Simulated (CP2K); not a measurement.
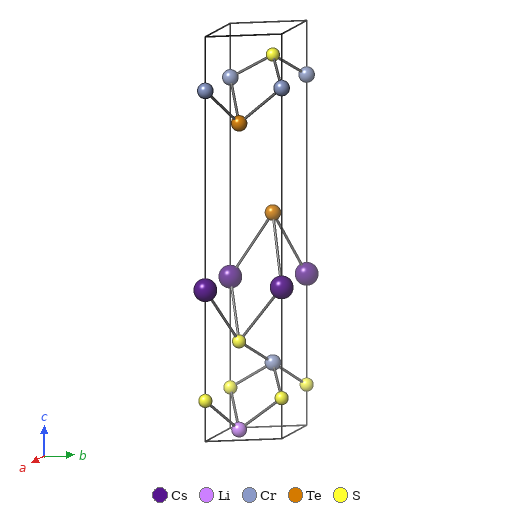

System: CsLiCr₂Te₂S₃, space group P3m1 (No. 156) (cell built by us, not taken from a database). The picture shows the conventional cell.

The given structure:
```
Cs Li Cr Te S
1.0
     3.60358    0.00000    0.00000
    -1.80179    3.12079    0.00000
     0.00000    0.00000   19.06651
Cs Li Cr Te S
1 1 2 2 3
Cartesian
  0.0000 0.0000 7.1307
  1.8018 1.0403 0.3064
  0.0000 0.0000 16.5187
  0.0000 2.0805 3.2095
  0.0000 2.0805 10.2751
  1.8018 1.0403 14.7338
  0.0000 0.0000 1.9124
  0.0000 2.0805 17.7166
  1.8018 1.0403 4.4631
```

Calculation (CP2K 2026.2): DFT in Gaussian orbitals with a plane-wave density, collinear spins; energies at scaled volumes of the given cell, shape and fractions fixed, counted from the fit's minimum, third-order Birch-Murnaghan fit. Level: PBE, collinear spin.

k mesh 9×9×2; occupations Fermi–Dirac; smearing width 0.05 eV; potentials GTH PBE with UZH TZVP basis (short range sets on d metals); density cutoff 6803 eV; program settings ngrids 4, basis sets Cs TZVP-MOLOPT-PBE-GTH-q9, basis sets Li TZVP-MOLOPT-PBE-GTH-q3, basis sets Cr TZVP-MOLOPT-SR-GTH-q14, basis sets Te TZVP-MOLOPT-PBE-GTH-q6.

Predict the energy and pressure against volume. The volume takes the values 22.40, 22.87, 23.35, 23.82, 24.30, 24.78, 25.25 Å³/atom.

A third-order Birch–Murnaghan fit gives V0 = 24.21 Å³/atom, B0 = 52.6 GPa and B′ = 4.9. The energy is 26.10 meV/atom at volume 22.40 Å³/atom and 6.77 meV/atom at 25.25 Å³/atom; the lowest computed point is at volume 24.30 Å³/atom (0.05 meV/atom), in a single well. The pressure falls from 4.95 GPa at volume 22.40 Å³/atom to −2.01 GPa at 25.25 Å³/atom, and changes sign near 24.22 Å³/atom.

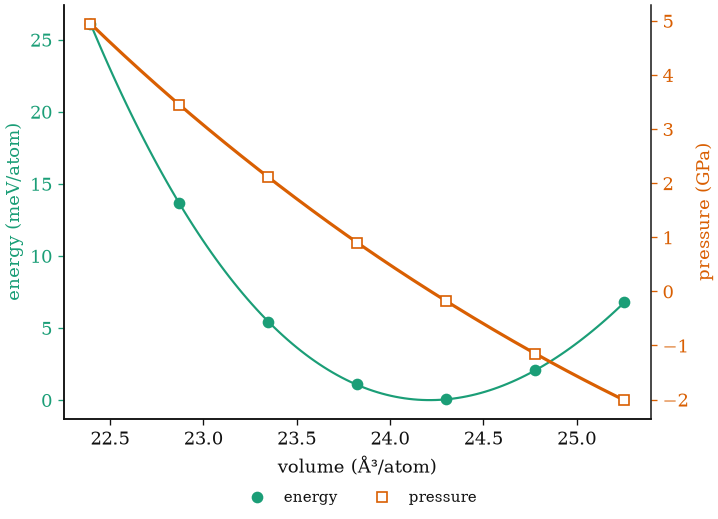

Keep in mind: shape and atomic fractions are frozen while scaling, which makes layered, chain and framework solids too stiff.

The PBE equation of state behind this (9 atoms in its input) took 22 min on 6 threads of Arm Neoverse V2. The host was shared, so the time is rough.
